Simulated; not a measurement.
Atomic calculation, with input and output: Er

Atomic erbium (Er) in the configuration [Xe] 4f11 5d1 6s2. Computed at this level: scalar-relativistic Kohn-Sham, LDA (Slater exchange, Perdew-Wang correlation), spin-unpolarised, spherical densities, point nucleus (the in-house radial solver).

### Input
```
Z 68
configuration [Xe] 4f11 5d1 6s2
relativity scalar-relativistic
functional lda,pw
spin unpolarised
nucleus point
c 137.035999084
```

Energies in input and log are in hartree, lengths in bohr.

Hardware: 1 CPU thread, shared host.

### The program's output
```
1s      1   2.0000       -2106.91705877
2s      1   2.0000        -354.21584959
2p      1   6.0000        -313.43709713
3s      1   2.0000         -79.57696761
3p      1   6.0000         -67.17433254
3d      1  10.0000         -51.62034162
4s      1   2.0000         -15.89667705
4p      1   6.0000         -11.81088353
4d      1  10.0000          -6.33725237
4f      1  11.0000          -0.35564318
5s      1   2.0000          -2.06365698
5p      1   6.0000          -1.09792386
5d      1   1.0000          -0.08280403
6s      1   2.0000          -0.16746970
Etot -13077.932625341975
Ekin 14177.25432089733
Encl -32089.758443291947
Eh 5103.547406643788
Exc -268.975909591147
err 7.267459974546123e-09
it 14
```

### Orbitals

| orbital | occupation | energy (eV) | ⟨r⟩ (bohr) | outer maximum (bohr) |
| --- | --- | --- | --- | --- |
| 1s | 2 | −57332.1 | 0.02038 | 0.0129 |
| 2s | 2 | −9638.7 | 0.08651 | 0.0733 |
| 2p | 6 | −8529.1 | 0.07674 | 0.0596 |
| 3s | 2 | −2165.4 | 0.2256 | 0.207 |
| 3p | 6 | −1827.9 | 0.2247 | 0.204 |
| 3d | 10 | −1404.7 | 0.2039 | 0.166 |
| 4s | 2 | −432.571 | 0.5079 | 0.474 |
| 4p | 6 | −321.391 | 0.5386 | 0.495 |
| 4d | 10 | −172.445 | 0.5822 | 0.511 |
| 5s | 2 | −56.155 | 1.235 | 1.10 |
| 5p | 6 | −29.876 | 1.462 | 1.26 |
| 4f | 11 | −9.678 | 0.7763 | 0.505 |
| 6s | 2 | −4.557 | 3.750 | 3.15 |
| 5d | 1 | −2.253 | 2.835 | 1.90 |

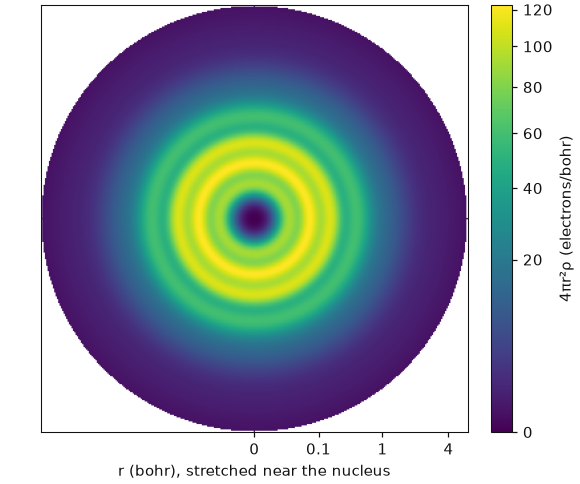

The radial density 4πr²ρ as a disc about the nucleus, with the radius drawn as r to the power 0.3. There are 4 maxima, at r = 0.0140, 0.0628, 0.175 and 0.475 bohr, parted by minima at 0.0269, 0.114 and 0.337 bohr, inside which lie 1.9, 11.1 and 29.5 electrons. The configuration has 6 principal shells, so not every shell has a maximum of its own.

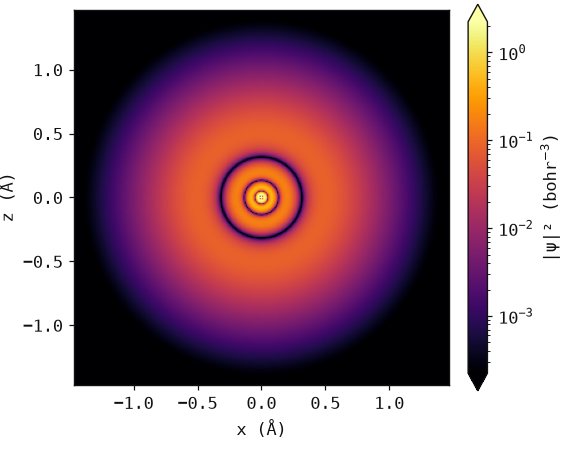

The 5s orbital. In the xz plane through the nucleus, the colour gives |ψ|² on a logarithmic scale. (1 bohr = 0.529 Å.) The radial function comes from the spherical calculation and is multiplied by a real spherical harmonic; the overall sign is chosen so that the largest lobe of P(r) is positive; at the scalar-relativistic level it is the large component. It has no angular node and 4 radial nodes, at r = 0.0246, 0.0976, 0.254 and 0.601 bohr; only the outer 3 can be made out at this scale. The outermost maximum of P² lies at 1.10 bohr, ⟨r⟩ = 1.23 bohr, 90 % of the charge lies within 1.78 bohr, and the eigenvalue is −56.2 eV, with 2 electrons in the shell.

### Summary

```
                       quantity                value
                        outcome            converged
                   total energy  −13077.9326 hartree
                 kinetic energy   14177.2543 hartree
        electron–nucleus energy  −32089.7584 hartree
                 Hartree energy    5103.5474 hartree
    exchange–correlation energy  −268.975910 hartree
radius at density 0.001 e/bohr³            5.11 bohr
                 SCF iterations                   14
```

Run time: the run behind this took 0.22 s (wall time) on one thread (processor not recorded).
